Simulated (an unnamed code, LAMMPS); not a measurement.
# Charge trapping in amorphous 32Ga2O3-68GeO2 (mol %) (69 atoms), part 2 of 4

Does an extra electron or hole in amorphous 32Ga2O3-68GeO2 (mol %) (69 atoms) stay spread out, or do the atoms trap it?

unnamed code; Kohn-Sham DFT, r2SCAN, PAW (set soft_1), plane waves.

The cell: 12 Ga, 13 Ge and 44 O. The quench rate of 20 K/ps is many orders above laboratory rates. The starting topology of bonds comes from the classical model. Only the Γ point is sampled, in a cell whose shortest periodic width is 10 Å.

So far. Step 2 (Single point at the start): The r.m.s. force at the start is 0.83 eV/Å. Step 3 (Relaxation): The relaxation converged after 19 steps, 7.22 eV below its start, with a largest force component of 0.046 eV/Å.

### Step 4. Single point at the relaxed geometry

One more single point at the end of the walk gives the fuller output and checks the residual forces.

Contents of input.yaml:

```yaml
crystal:
  lattice:
    - [9.97147, 0.0, 0.0]
    - [0.0, 9.97147, 0.0]
    - [0.0, 0.0, 9.97147]
  atoms:
    - { symbol: Ga, position: [0.87067, 0.98808, 0.26082] }
    - { symbol: Ga, position: [0.32076, 0.91282, 0.77914] }
    - { symbol: Ga, position: [0.05117, 0.90362, 0.54561] }
    - { symbol: Ga, position: [0.31542, 0.65638, 0.00327] }
    - { symbol: Ga, position: [0.99836, 0.29936, 0.45214] }
    - { symbol: Ga, position: [0.11089, 0.35203, 0.81613] }
    [... 57 atom lines left out ...]
    - { symbol: O, position: [0.75102, 0.12641, 0.82879] }
    - { symbol: O, position: [0.93441, 0.82347, 0.16378] }
    - { symbol: O, position: [0.36115, 0.47414, 0.03801] }
    - { symbol: O, position: [0.27372, 0.72496, 0.81837] }
    - { symbol: O, position: [0.52069, 0.27438, 0.89458] }
    - { symbol: O, position: [0.41064, 0.55618, 0.30496] }
kpoints:
  mp_grid: { grid: [1, 1, 1] }
hamiltonian:
  xc: r2scan
  pseudopotentials: { kind: paw, paw: { folder: soft_1 } }
scf:
  occupations: { method: fixed }
output:
  forces: true
  stress: true
  populations: true
  dos:
    method: { smearing: { sigma: 0.1 } }
    de: 0.1
    projected: { site_lists: { Ga: [Ga], Ge: [Ge], O: [O] } }
  eigenvalues: true
  write_density: true
  write_potential: true
  volumetric_format: npy
  elf: true
```

Command:

```sh
$ dft run input.yaml --threads 4 --pin off --max-ram 8192MiB --backend cpu --events-out ev --progress --plain --runs-dir out
```

Numbers of over 12 decimals in the logs are rounded to 6 here.

The log of the run:

```text
[...]
Crystal: 69 atoms, lattice volume = 991.465 Å³
Basis set: ecut = 500 eV, 25269 PW (Γ), exchange–correlation on 300×300×300 points (64 copies of the dense FFT grid, shifted against one another)
Bands: 370, of which v1, the nominal top of the filled ones, is band 301 counted from 1 (300 counted from 0)
Symmetry: 1 space group operations
[...]
k-points: 1
[...]
SCF iter   1: F=—  HF=-126461.961737 eV  |F-HF|=—  |Δ(HF+E_count)|=         —  Δρ=1.08e-1  dr2=7.42e1  dr2_τ=6.06e0  ethr=3.10e-3  ⟨swp⟩=5.0  Hψ=1314  notcnv=0  defer=66
[...]
SCF iter  13: F=-126443.031570 eV  HF=-126443.031569 eV  |F-HF|=1.92e-8  |Δ(HF+E_count)|=   5.15e-8  Δρ=1.49e-6  dr2=2.25e-8  dr2_τ=1.70e-9  ethr=1.66e-11  ⟨swp⟩=17.0  Hψ=3104  notcnv=0
SCF 1 converged in 13 iterations: F = -126443.031570 eV  dr2 = 2.25e-8
[...]
SCF converged after 13 iterations
Free energy (F): -126443.031570 eV
[...]
Internal energy: -126443.031570 eV  (E = F + TS)
E sigma→0 (E₀):  -126443.031570 eV
Fermi energy:    3.822569 eV
[...]
--- Forces (eV/Å), atoms counted from 1 ---
  atom   1  Ga     0.01306239    -0.03215718     0.03886079
  atom   2  Ga    -0.00024137    -0.03546094    -0.02911636
  atom   3  Ga    -0.02268486     0.00222209    -0.02520480
  atom   4  Ga    -0.00636706    -0.02685625     0.01110727
  atom   5  Ga    -0.01819146     0.00720854    -0.01133319
  atom   6  Ga     0.01024819    -0.01321901     0.02404397
  atom   7  Ga     0.01555170     0.00002492    -0.00316450
  atom   8  Ga     0.01108978     0.04066265     0.04496197
  atom   9  Ga    -0.03193001     0.00745163     0.01159896
  atom  10  Ga    -0.02345665    -0.02808778    -0.02329540
  atom  11  Ga     0.03411668    -0.01041093    -0.04010261
  atom  12  Ga     0.00703685     0.01412135     0.00254819
  atom  13  Ge     0.01062980    -0.00378190    -0.00496386
  atom  14  Ge     0.01526663    -0.01274691     0.00415667
[...]
atom  68  O     -0.01219652    -0.01002995    -0.00147382
  atom  69  O     -0.00743775    -0.00007941     0.01572046
  max |Σ_I F_I| component: 8.97e-5 eV/Å
--- Stress (GPa, compression-positive) ---
       -6.636953       0.359098      -0.008523
        0.359093      -3.802923       0.115173
       -0.008535       0.115172      -3.782144
  P = ⅓ Tr σ = -4.7407 GPa (-47.407 kbar)
--- Band table (eV) ---
[...]
--- Löwdin populations: 69 sites ---
  site symbol       q [e]
     0     Ga     11.8116
     1     Ga     11.8198
     2     Ga     11.8108
[...]
68      O      6.7266
  spilling = 0.005000 (of n_electrons = 602.000000)
```

The job ended after 42 s (4 threads of Arm Neoverse V2, shared host; peak memory 2.8 GiB).

Numbers from this run:

- free energy: -126443.0316 eV
- free energy per atom: -1832.5077 eV/atom
- SCF cycles: 13
- pressure: -4.741 GPa
- r.m.s. force component: 0.01572 eV/Å
- longest force: 0.06163 eV/Å
- Fermi energy: 3.823 eV
- gap (highest filled to lowest empty level): 2.161 eV
- spilling of the projection: 0.005

Löwdin charges by element and coordination (they lack the spilled electrons, 0.044 e an atom on average):

```tsv
element	coordination	atoms	mean charge (e)	spread	least	most
Ga	all	12	1.17	0.0175	1.14	1.20
Ga	4	9	1.18	0.0109	1.16	1.20
Ga	5	3	1.15	0.0126	1.14	1.17
Ge	all	13	1.59	0.021	1.56	1.62
O	all	44	-0.721	0.0169	-0.765	-0.688
O	2	29	-0.724	0.0172	-0.765	-0.690
O	3	15	-0.714	0.0145	-0.745	-0.688
```

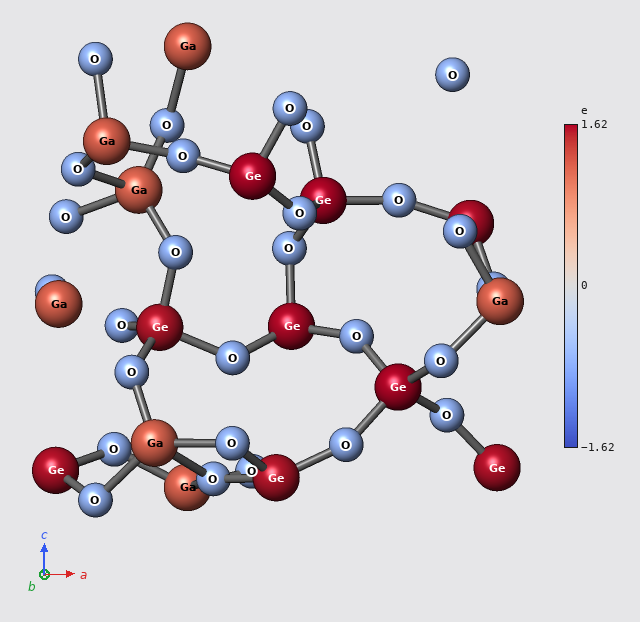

Atoms coloured by Löwdin charge. Drawn is a slice 5 Å thick, seen along the normal of the ac plane. Bonds to atoms that aren't drawn are left out.

Density of states as counts of states in windows of 1 eV (from the Fermi level), total and the larger projections:

```tsv
from (eV)	to (eV)	total	O p	Ga d
-14	-13	102.5	1.4	98.6
-13	-12	14.5	0.2	13.3
-12	-10	0.0	0.0	0.0
-10	-9	4.0	2.1	0.0
-9	-8	8.0	4.3	0.1
-8	-7	10.0	5.7	0.1
-7	-6	14.2	9.1	0.1
-6	-5	21.0	14.8	0.1
-5	-4	31.3	23.3	0.3
-4	-3	29.4	23.5	0.2
-3	-2	45.6	40.3	0.2
-2	-1	60.6	57.1	0.3
-1	0	37.9	36.4	0.2
0	1	2.0	1.9	0.0
1	2	0.0	0.0	0.0
2	3	2.0	0.2	0.0
3	4	0.1	0.0	0.0
4	5	10.5	2.4	0.0
```

With fixed occupations the program's Fermi level is the highest filled level; weight inside the gap is the broadening of levels at its edges.

Between -26 and -14 eV lie 221 more states.

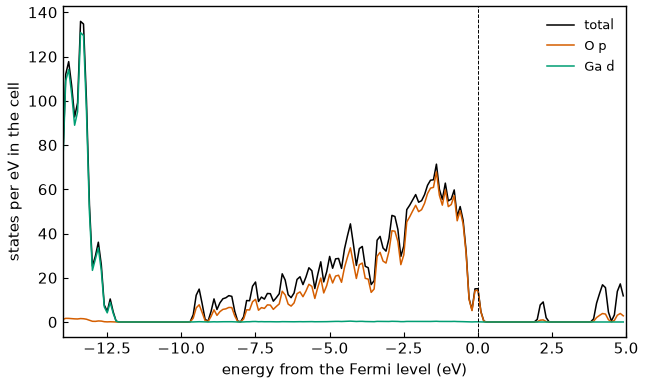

Total and projected density of states, with the broadening of the input.

The levels nearest the highest filled one (over half full), pooled over k-points and spins:

```tsv
level less the highest filled one (eV)	occupation
-0.535	2
-0.449	2
-0.427	2
-0.377	2
-0.0959	2
0	2
2.16	0
4.05	0
4.21	0
4.30	0
4.72	0
4.81	0
```

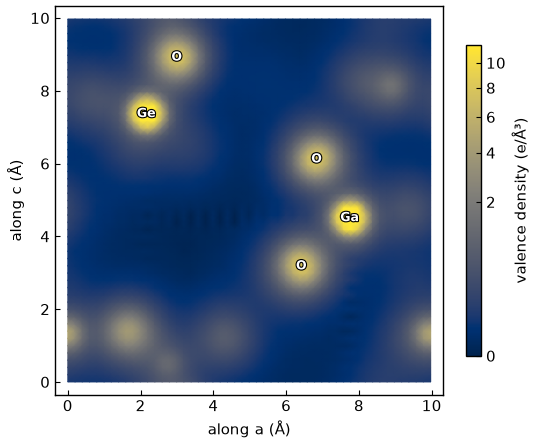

Valence density in the ac plane at fractional y = 0.285, with atoms of Ga and Ge and O within 0.2 Å of it. It is the smooth field of the valence electrons, not physical close to the nuclei. The map starts off the cell's origin, so that atoms lie inside it. The colour scale is stretched toward low values.

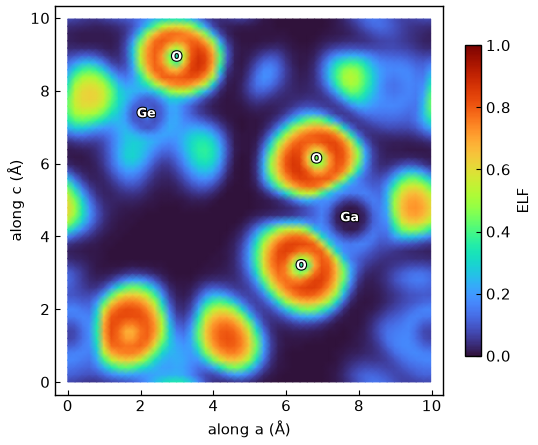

ELF in the ac plane at fractional y = 0.285, with atoms of Ga and Ge and O within 0.2 Å of it. It is the smooth field of the valence electrons, not physical close to the nuclei. The map starts off the cell's origin, so that atoms lie inside it.

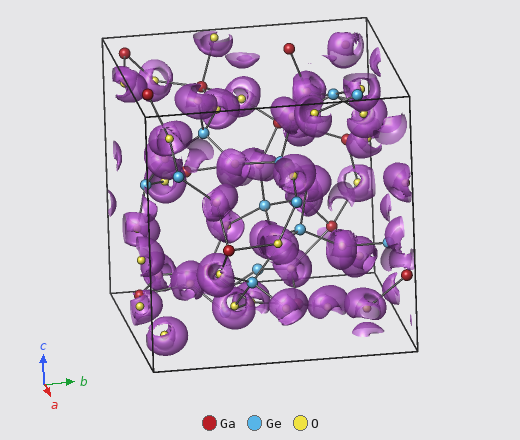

Surface of ELF = 0.8. Bonds to atoms that aren't drawn are left out.

Filled and empty levels are parted by 2.16 eV (at Γ alone); a semilocal functional tends to put such gaps too low. In a disordered cell it changes from sample to sample, and tail or defect levels can set it. Mean Löwdin charges: Ga +1.17, Ge +1.59, O -0.72 e (they miss 0.5 % of the electrons, so they add up to more than the cell's charge).

### Step 5. An extra electron, atoms held

The electron count changes by one with the atoms held: a vertical process, on a uniform background, with spin and a narrow Fermi–Dirac smearing. Its energy against the neutral cell hangs on the program's zero of potential.

Contents of input.yaml:

```yaml
crystal:
  lattice:
    - [9.97147, 0.0, 0.0]
    - [0.0, 9.97147, 0.0]
    - [0.0, 0.0, 9.97147]
  atoms:
    [... the 69 atom lines of step 4 ...]
total_charge: -1
kpoints:
  mp_grid: { grid: [1, 1, 1] }
hamiltonian:
  xc: r2scan
  pseudopotentials: { kind: paw, paw: { folder: soft_1 } }
scf:
  occupations: { method: fermi_dirac, width: 0.01 }
  lower_state_search: "off"
output:
  forces: true
  stress: true
  populations: true
  dos:
    method: { smearing: { sigma: 0.15 } }
    de: 0.1
    projected: { site_lists: { Ga: [Ga], Ge: [Ge], O: [O] } }
  eigenvalues: true
  write_density: true
  write_potential: true
  volumetric_format: npy
magnetization:
  spin_polarized: true
  initial_magnetization: 1
```

The log of the run:

```text
[...]
Crystal: 69 atoms, lattice volume = 991.465 Å³
Basis set: ecut = 500 eV, 25269 PW (Γ), exchange–correlation on 300×300×300 points (64 copies of the dense FFT grid, shifted against one another)
Bands: 371, of which v1, the nominal top of the filled ones, is band 302 counted from 1 (301 counted from 0)
Symmetry: 1 space group operations
[...]
k-points: 1
[...]
Starting moments: Σ|m| = 1 μB on 69 of 69 sites
[...]
SCF iter   1: F=-126415.649261 eV  HF=-126452.979701 eV  |F-HF|=3.73e1  |Δ(HF+E_count)|=         —  Δρ=5.24e-2 (↑4.99e-2 ↓5.24e-2)  dr2=6.84e1  dr2_τ=1.49e0  dr2_m=2.37e-2  M=1.000 μB ∫|m|=1.082 μB  β_m=1.00  ethr=3.10e-3  ⟨swp⟩=6.0  Hψ=2814  notcnv=0  defer=14
[...]
spin=Collinear: Resta preconditioning applied to the charge; magnetization (m = ρ↑ − ρ↓) channel mixes plain (no charge-response kernel on spin).
SCF iter   2: F=-126431.190016 eV  HF=-126441.474394 eV  |F-HF|=1.03e1  |Δ(HF+E_count)|=         —  Δρ=3.29e-2 (↑3.26e-2 ↓3.29e-2)  dr2=2.62e1  dr2_τ=1.38e-1  dr2_m=6.73e-4  M=0.962 μB ∫|m|=1.116 μB  β_m=0.30  ethr=3.10e-3  ⟨swp⟩=2.0  Hψ=1307  notcnv=0  defer=126
[...]
SCF iter   8: F=-126437.062153 eV  HF=-126437.060186 eV  |F-HF|=1.97e-3  |Δ(HF+E_count)|=   1.86e-3  Δρ=2.26e-4 (↑2.26e-4 ↓2.06e-4)  dr2=1.05e-3  dr2_τ=1.52e-5  dr2_m=2.03e-4  M=0.974 μB ∫|m|=1.157 μB  β_m=1.20  ethr=8.43e-7  ⟨swp⟩=2.0  Hψ=1021  notcnv=0  defer=122
[...]
spin-set hold released at iteration 8 (site moments contracting): the magnetisation degrees of freedom join the quasi-Newton model from the next iteration; the mixer history was flushed
SCF iter   9: F=-126437.062513 eV  HF=-126437.061278 eV  |F-HF|=1.23e-3  |Δ(HF+E_count)|=   1.09e-3  Δρ=1.18e-4 (↑1.18e-4 ↓1.17e-4)  dr2=5.65e-4  dr2_τ=4.00e-6  dr2_m=1.16e-5  M=0.982 μB ∫|m|=1.180 μB  β_m=1.20  ethr=1.75e-7  ⟨swp⟩=3.0  Hψ=1104  notcnv=0  defer=122  κ⁻¹=1.0e0(r=1)
SCF iter  10: F=-126437.062667 eV  HF=-126437.062049 eV  |F-HF|=6.18e-4  |Δ(HF+E_count)|=   7.71e-4  Δρ=7.53e-5 (↑7.21e-5 ↓7.53e-5)  dr2=2.39e-4  dr2_τ=1.24e-6  dr2_m=2.80e-6  M=0.984 μB ∫|m|=1.189 μB  β_m=1.20  ethr=9.36e-8  ⟨swp⟩=2.0  Hψ=938  notcnv=0  defer=122  κ⁻¹=1.9e-1(r=2)
[...]
SCF iter  16: F=-126437.061471 eV  HF=-126437.061471 eV  |F-HF|=3.06e-8  |Δ(HF+E_count)|=   9.80e-7  Δρ=2.15e-6 (↑2.15e-6 ↓1.95e-6)  dr2=8.76e-8  dr2_τ=3.85e-10  dr2_m=1.11e-9  M=0.984 μB ∫|m|=1.188 μB  β_m=1.20  ethr=1.66e-11  ⟨swp⟩=15.0  Hψ=6090  notcnv=0  κ⁻¹=7.3e-5(r=8)
SCF iter  17: F=-126437.061471 eV  HF=-126437.061471 eV  |F-HF|=7.55e-9  |Δ(HF+E_count)|=   4.93e-8  Δρ=5.83e-7 (↑5.83e-7 ↓5.69e-7)  dr2=9.87e-9  dr2_τ=5.00e-11  dr2_m=2.67e-10  M=0.984 μB ∫|m|=1.188 μB  ethr=1.45e-11  ⟨swp⟩=7.0  Hψ=4436  notcnv=0
SCF 1 converged in 17 iterations: F = -126437.061471 eV  dr2 = 9.87e-9
[...]
this state was not tested for a lower state beside it, because the mixer in use, unlike msr1, does not test its closes by its own steps (another_mixer; see scf.mixing.algorithm and scf.lower_state_search)
SCF converged after 17 iterations
Magnetization: 0.9840 μB (301.9920 up, 301.0080 down)
Absolute magnetization: 1.1004 μB (∫|ρ↑−ρ↓|, with the PAW one-centre terms)
[...]
Per-site moments (μB) at R_I (Å): [(0.00393818, 0.750704), (0.00600685, 0.755620), (0.00468419, 0.741835), (0.00453962, 0.740208), (0.00789888, 0.769297), [...]
Free energy (F): -126437.061471 eV
[...]
Internal energy: -126437.060541 eV  (E = F + TS)
E sigma→0 (E₀):  -126437.061006 eV
Entropy (-TS):   -0.000931 eV (-0.013 meV/atom)
Fermi energy:    6.004824 eV
[...]
Σ components = -126437.061471   (vs F -126437.061471, Δ=0.00e0)
--- Forces (eV/Å), atoms counted from 1 ---
  atom   1  Ga     0.02152721     0.08532411     0.04292529
  atom   2  Ga    -0.07674966    -0.02284396    -0.14001096
  atom   3  Ga     0.13774344     0.06935286    -0.03427848
  atom   4  Ga    -0.01242122    -0.06497750    -0.07402458
[...]
atom  69  O     -0.02643473    -0.02904367     0.01471956
  max |Σ_I F_I| component: 5.19e-5 eV/Å
--- Stress (GPa, compression-positive) ---
       -5.518712       0.299849      -0.066174
        0.299845      -2.980971       0.093795
       -0.066191       0.093793      -2.903953
  P = ⅓ Tr σ = -3.8012 GPa (-38.012 kbar)
--- Band table (eV) ---
[...]
--- Löwdin populations: 69 sites ---
  site symbol       q [e]    m [muB]
     0     Ga     11.8445     0.0303
     1     Ga     11.8583     0.0405
     2     Ga     11.8436     0.0326
[...]
68      O      6.7308     0.0026
  spilling = 0.005021 (of n_electrons = 603.000000)
```

Run time: 2.2 min. Hardware: 4 threads; peak memory 3.9 GiB.

The program notes that the stability of the SCF solution was not settled.

An extra electron, atoms held: the energy stands 5.97 eV above that of the reference, with a moment of 0.98 μB.

The levels nearest the highest filled one (over half full), pooled over k-points and spins:

```tsv
level less the highest filled one (eV)	occupation
-2.22	1
-2.13	1
-2.12	1
0	0.992
0.0964	0.008
1.92	0
2.02	0
2.08	0
```

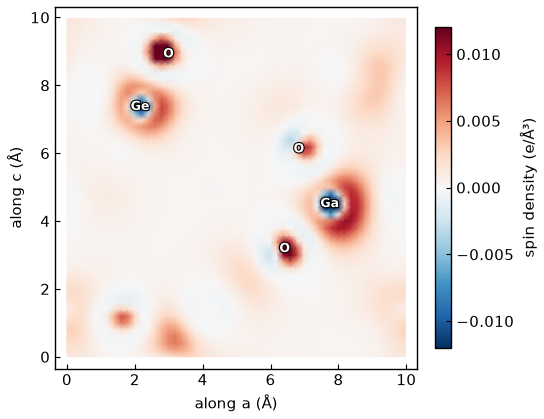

Spin density in the ac plane at fractional y = 0.285, with atoms of Ga and Ge and O within 0.2 Å of it. The map starts off the cell's origin, so that atoms lie inside it.

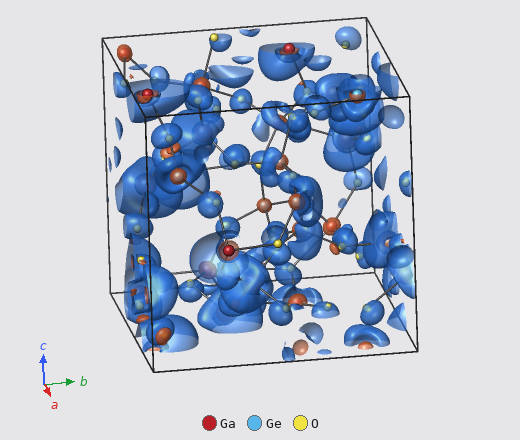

Surfaces of spin density = ±0.0032 e/Å³, which hold about 50 % of the integral of its size. The two colours are the two signs. Bonds to atoms that aren't drawn are left out.

### Step 6. An extra electron, atoms relaxed

The atoms now respond to the charge; the energy gained comes from screening by the atoms, from trapping if the charge localises, and from any strain left in the reference.

input.yaml, the sections that differ from step 5:

```yaml
output:
  forces: true
relax:
  f_tol: 0.05
  max_steps: 90
# crystal, total_charge, kpoints, hamiltonian, scf, magnetization: as in step 5
```

The log of the run:

```text
[...]
Crystal: 69 atoms, lattice volume = 991.465 Å³
Basis set: ecut = 500 eV, 25269 PW (Γ), exchange–correlation on 300×300×300 points (64 copies of the dense FFT grid, shifted against one another)
Bands: 371, of which v1, the nominal top of the filled ones, is band 302 counted from 1 (301 counted from 0)
Symmetry: 1 space group operations
[...]
k-points: 1
[...]
Starting moments: Σ|m| = 1 μB on 69 of 69 sites
[...]
SCF iter   1: F=-126415.649258 eV  HF=-126452.979700 eV  |F-HF|=3.73e1  |Δ(HF+E_count)|=         —  Δρ=5.24e-2 (↑4.99e-2 ↓5.24e-2)  dr2=6.84e1  dr2_τ=1.49e0  dr2_m=2.37e-2  M=1.000 μB ∫|m|=1.082 μB  β_m=1.00  ethr=3.10e-3  ⟨swp⟩=6.0  Hψ=2814  notcnv=0  defer=14
[...]
SCF iter   2: F=-126431.190022 eV  HF=-126441.474398 eV  |F-HF|=1.03e1  |Δ(HF+E_count)|=         —  Δρ=3.29e-2 (↑3.26e-2 ↓3.29e-2)  dr2=2.62e1  dr2_τ=1.38e-1  dr2_m=6.73e-4  M=0.962 μB ∫|m|=1.116 μB  β_m=0.30  ethr=3.10e-3  ⟨swp⟩=2.0  Hψ=1307  notcnv=0  defer=126
[...]
SCF iter   8: F=-126437.060873 eV  HF=-126437.058914 eV  |F-HF|=1.96e-3  |Δ(HF+E_count)|=   1.86e-3  Δρ=2.26e-4 (↑2.26e-4 ↓2.05e-4)  dr2=1.06e-3  dr2_τ=1.55e-5  dr2_m=2.02e-4  M=0.974 μB ∫|m|=1.158 μB  β_m=1.20  ethr=8.45e-7  ⟨swp⟩=2.0  Hψ=1128  notcnv=0  defer=122
[...]
SCF iter  13: F=-126437.061469 eV  HF=-126437.061459 eV  |F-HF|=1.01e-5  |Δ(HF+E_count)|=   2.74e-5  Δρ=1.04e-5 (↑1.03e-5 ↓1.04e-5)  dr2=3.92e-6  dr2_τ=3.18e-8  dr2_m=1.01e-7  M=0.984 μB ∫|m|=1.188 μB  ethr=3.79e-9  ⟨swp⟩=1.0  Hψ=1635  notcnv=0
SCF 1 converged in 13 iterations: F = -126437.061469 eV  dr2 = 3.92e-6
[...]
relax step   1: F+E_penalty+E_count = -126437.06146932 eV  Δ(F+E_penalty+E_count) = +0.000e0 eV  max|allowed force component| = 2.665e-1 eV/Å  Δτ_max = 0.0000 Å  (13 SCF iters, dr2 threshold 6.25e-5 eV, accepted)
[...]
relax step   2: F+E_penalty+E_count = -126437.07884424 eV  Δ(F+E_penalty+E_count) = -1.737e-2 eV  max|allowed force component| = 1.557e-1 eV/Å  Δτ_max = 0.0160 Å  (7 SCF iters, dr2 threshold 4.44e-6 eV, accepted)
[...]
relax step   3: F+E_penalty+E_count = -126437.08911138 eV  Δ(F+E_penalty+E_count) = -1.027e-2 eV  max|allowed force component| = 5.048e-2 eV/Å  Δτ_max = 0.0209 Å  (10 SCF iters, accepted)
[...]
relax step   4: F+E_penalty+E_count = -126437.06948028 eV  Δ(F+E_penalty+E_count) = +1.963e-2 eV  max|allowed force component| = 2.004e-1 eV/Å  Δτ_max = 0.1711 Å  (12 SCF iters, rejected (line search))
[...]
relax step   5: F+E_penalty+E_count = -126437.09371807 eV  Δ(F+E_penalty+E_count) = -4.607e-3 eV  max|allowed force component| = 3.725e-2 eV/Å  Δτ_max = 0.0551 Å  (11 SCF iters, accepted)
[...]
SCF iter   2: F=-126437.093718 eV  HF=-126437.093718 eV  |F-HF|=9.33e-8  |Δ(HF+E_count)|=   7.25e-8  Δρ=1.02e-6 (↑1.01e-6 ↓1.02e-6)  dr2=2.64e-8  dr2_τ=2.53e-10  dr2_m=8.17e-12  M=0.989 μB ∫|m|=1.198 μB  ethr=7.02e-12  ⟨swp⟩=3.0  Hψ=1625  notcnv=0
SCF 6 converged in 2 iterations: F = -126437.093718 eV  dr2 = 2.64e-8
SCF converged after 2 iterations
Stability not checked: this state was not tested for a lower state beside it, because the mixer in use, unlike msr1, does not test its closes by its own steps (another_mixer; see scf.mixing.algorithm and scf.lower_state_search)
Magnetization: 0.9888 μB (301.9944 up, 301.0056 down)
Absolute magnetization: 1.1089 μB (∫|ρ↑−ρ↓|, with the PAW one-centre terms)
[...]
Per-site moments (μB) at R_I (Å): [(0.00404821, 0.750589), (0.00598703, 0.756871), (0.00451223, 0.743146), (0.00440335, 0.742069), (0.00785114, 0.772214), [...]
Free energy (F): -126437.093718 eV
[...]
Internal energy: -126437.093028 eV  (E = F + TS)
E sigma→0 (E₀):  -126437.093373 eV
Entropy (-TS):   -0.000690 eV (-0.010 meV/atom)
Fermi energy:    5.949276 eV
[...]
Σ components = -126437.093718   (vs F -126437.093718, Δ=0.00e0)
--- Forces (eV/Å), atoms counted from 1 ---
  atom   1  Ga    -0.00048471    -0.01356076     0.01134680
  atom   2  Ga     0.00483250     0.01695296     0.00756567
  atom   3  Ga     0.00390845     0.00393024     0.00097571
  atom   4  Ga     0.00394963    -0.00581146    -0.01805702
[...]
atom  69  O     -0.00196652    -0.00042095     0.02010121
  max |Σ_I F_I| component: 3.19e-4 eV/Å
--- Relaxed structure (5 steps of the walk, 4 accepted, 0 SCFs on fresh bases) ---
  F+E_penalty+E_count = -126437.09371807 eV   max|allowed force component| = 3.725e-2 eV/Å
  atoms:
    - { symbol: Ga, position: [0.872650, 0.991323, 0.258911] }
    - { symbol: Ga, position: [0.318429, 0.912422, 0.780103] }
    - { symbol: Ga, position: [0.052363, 0.903337, 0.544729] }
    - { symbol: Ga, position: [0.314987, 0.656433, 0.00531111] }
[...]
- { symbol: O, position: [0.409583, 0.557111, 0.305126] }
```

Wall time 6.4 min (4 threads); peak memory 3.8 GiB.

The relaxation converged after 5 steps, 0.0322 eV below its start, with a largest force component of 0.037 eV/Å.

An extra electron, atoms relaxed: the energy stands 5.94 eV above that of the reference, with a moment of 0.99 μB.

(Continued in part 3 of 4.)

[Logs are printed without paths, hosts, clocks, repeated set-up lines and the standing remarks that a program may print on its own settings, such as how far it seeks lower states.]

[Hosts, paths, dates, database ids (printed as entryN), source tags and the programs' standing remarks are cut or masked in the printed files.]
